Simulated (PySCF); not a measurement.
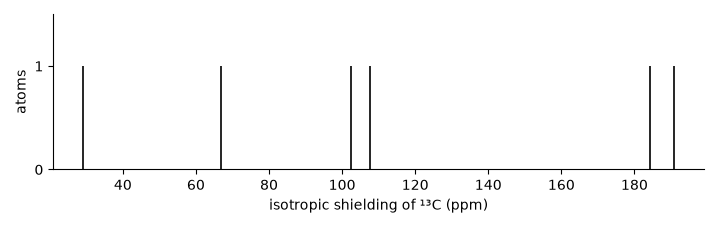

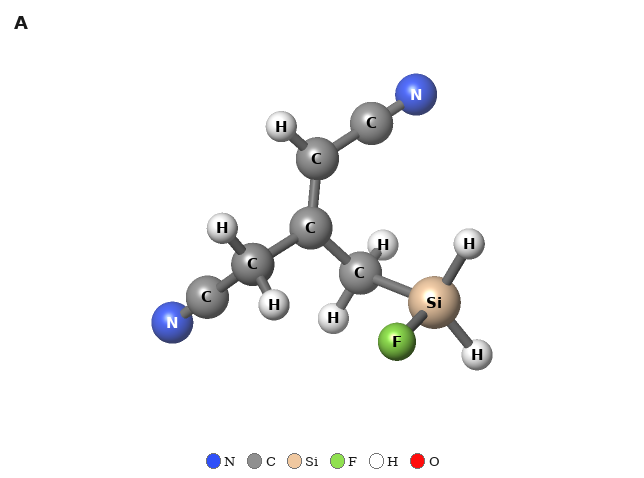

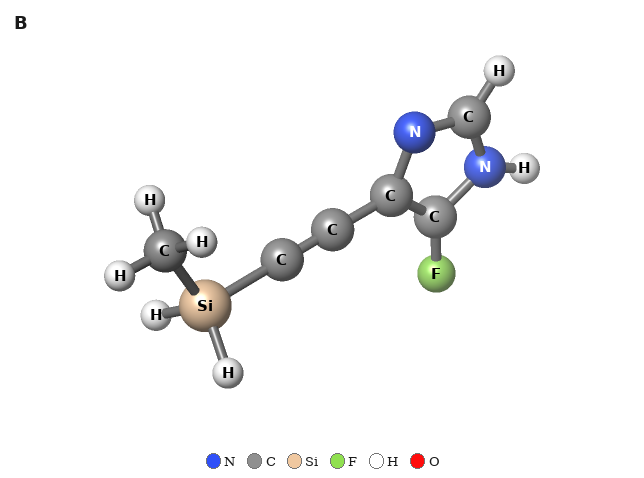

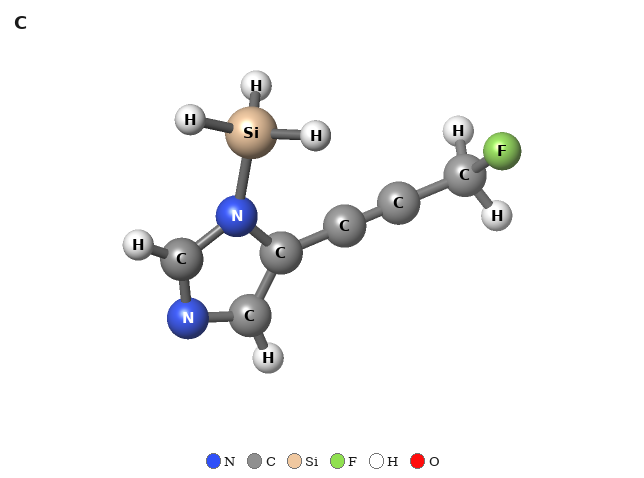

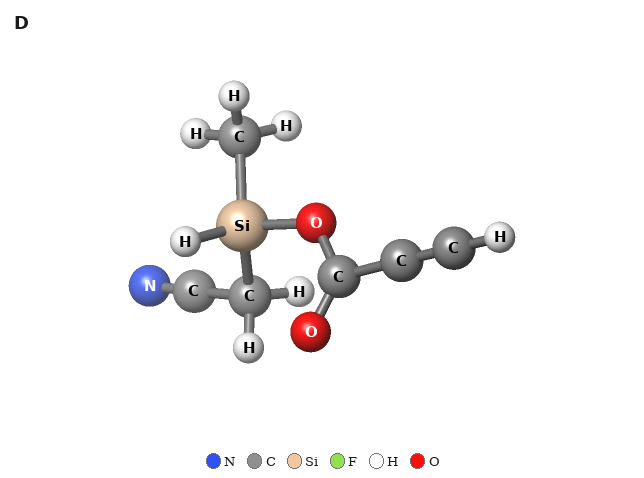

The sticks are computed shieldings of one of the molecules, for one fixed geometry (GFN2-xTB) with near-equal lines merged to their mean. Low shielding means a high chemical shift. Method: GIAO PBE0/pcSseg-1 NMR shielding, non-relativistic, gas phase (PySCF 2.14.0).

Which molecule gives this pattern?

Answer. D, `C#CC(=O)O[Si@@H](C)CC#N`. Its 6 C atoms give lines at 29.0, 66.8, 102.5, 107.6, 184.3, 190.8 ppm.

The geometry is semi-empirical. Around Si such bond lengths and angles can be off by a tenth of an ångström or more and by several degrees, and values that hang on the shape move with them.

Run times: 4 timed runs behind this (PBE0/pcSseg-1 NMR shielding; inputs of 17 atoms) took 71 to 76 s of wall time each, on one thread of Arm Neoverse N1. The hosts were shared with other jobs, which can slow a run.
